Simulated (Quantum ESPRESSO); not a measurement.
# Electron bands of BN

A single layer of BN with a hexagonal cell, flat, a = 2.511 Å in the plane. These bands were taken from a PBE calculation by Quantum ESPRESSO (a plane-wave cutoff of 980 eV). Dots are the computed points. Zero is the top of the valence band.

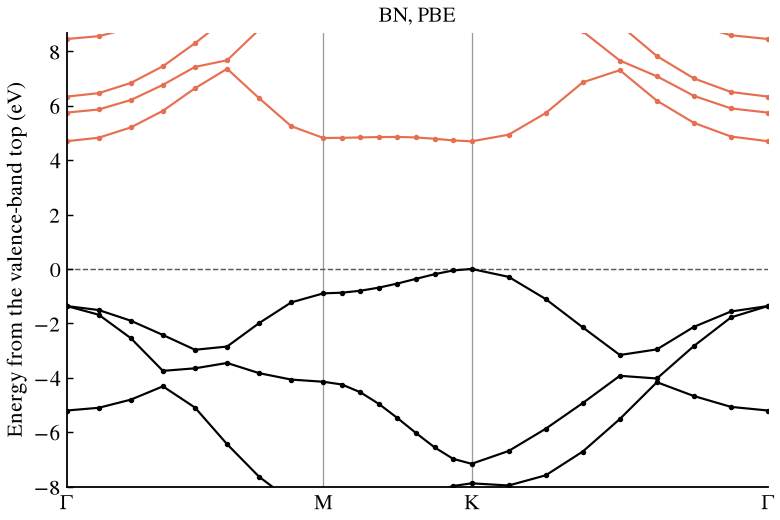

## Questions

1. Where on the path is the highest filled state?
2. Where does the lowest empty state lie?
3. Is the gap on this path direct, and how large is it?

## Answers

1. At K.
2. At K.
3. Direct, 4.69 eV.

Gaps from PBE tend to fall short of measured ones, often by a third or more.

Wall times in the study that this comes from, which may hold more runs than are used here (Quantum ESPRESSO's pw.x, PBE, BN, 2 atoms, cutoff 72 Ry), all on 8 MPI ranks of Intel Xeon Platinum 8581C at 2.30GHz (Emerald Rapids), shared host:

| run | k-mesh | wall time |
| --- | --- | --- |
| SCF | 15×15×1 | 3.4 s |
| bands at fixed density | – | 2.5 s |

Each time is that of one step. Some steps read the files of earlier runs, which need not all be listed here.

[This study's Quantum ESPRESSO runs used version 7.5.]
